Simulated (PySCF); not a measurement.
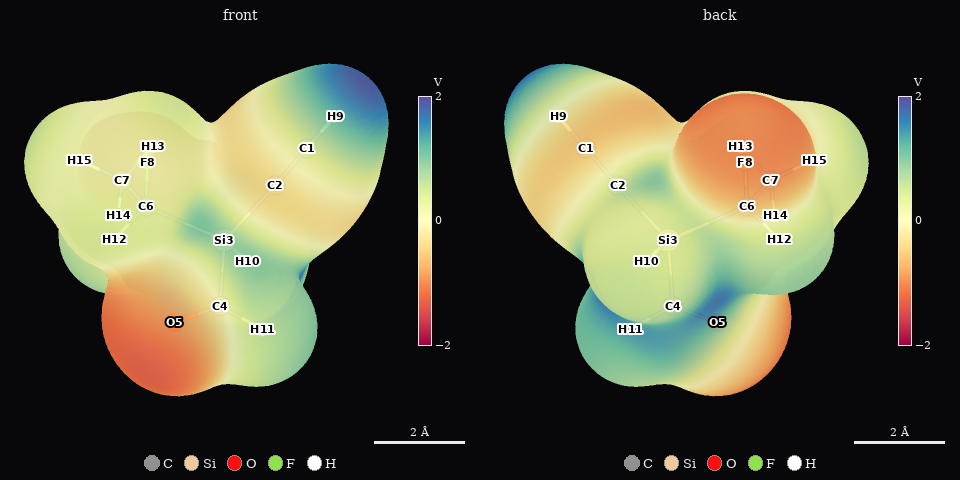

The picture shows: C₅H₇FOSi. The electrostatic potential painted on the density surface at 0.002 e/bohr³, seen from the front and from behind; red is negative and blue positive.

Geometry: GFN2-xTB.

Computed with PBE0/pcSseg-1, SCF density, gas phase, non-relativistic (PySCF 2.14.0).

Input file:

```
{"job": {"kind": "nmr", "xc": "PBE0", "basis": "pcSseg-1"}, "charge": 0, "multiplicity": 1}
C      1.946659     1.449036     1.715864
C      0.874669     1.163738     1.249295
Si    -0.750440     0.658564     0.528968
C     -0.926859     1.642223    -1.120771
O     -1.022914     1.130823    -2.206418
C     -0.707393    -1.215680     0.090751
C      0.486145    -1.625334    -0.758011
F     -0.686888    -1.943083     1.282115
H      2.881890     1.706589     2.124028
H     -1.862320     0.991219     1.422591
H     -0.930860     2.750232    -1.041058
H     -1.635741    -1.526076    -0.405931
H      1.416171    -1.359919    -0.259529
H      0.436163    -1.113855    -1.715346
H      0.477305    -2.700489    -0.928460
```

Launched as:

```sh
OMP_NUM_THREADS=1 python probes_run.py task.json out
```

Q: Where is the surface potential most negative and most positive?

A: The most negative region (about −1.3 V) lies over O5, the most positive (about +1.9 V) over Si3 and H9. O5 is a likely acceptor of a hydrogen bond.

Time and hardware: the PBE0/pcSseg-1 NMR shielding run behind this (15 atoms in its input) took 46 s of wall time on one thread of Arm Neoverse V1, with a peak memory of 0.81 GiB. The host was shared, so the time is rough.
